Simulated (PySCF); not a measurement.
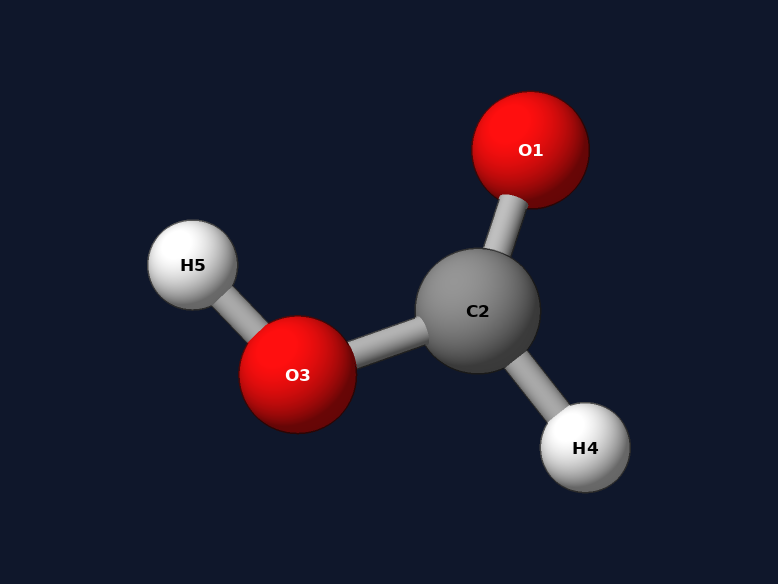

Geometry: a frame of a GFN2-xTB molecular-dynamics simulation, not a minimum. Properties computed with GIAO PBE0/pcSseg-1 NMR shielding, non-relativistic, gas phase (PySCF 2.14.0). Principal shieldings σ11 ≤ σ22 ≤ σ33, span Ω = σ33 − σ11, skew κ = 3(σiso − σ22)/Ω.

Give the shielding tensors of the C atoms.

| atom | σ11 | σ22 | σ33 | σiso | Ω | κ |
| --- | --- | --- | --- | --- | --- | --- |
| C2 | −82.5 | 77.7 | 79.7 | 25.0 | 162.1 | −0.98 |

Shieldings and span in ppm.

Run time: the PBE0/pcSseg-1 NMR shielding run behind this (5 atoms in its input) needed 1.2 s on one thread of Intel Xeon Platinum 8488C, with a peak memory of 0.31 GiB. The host was shared, so the time is rough.
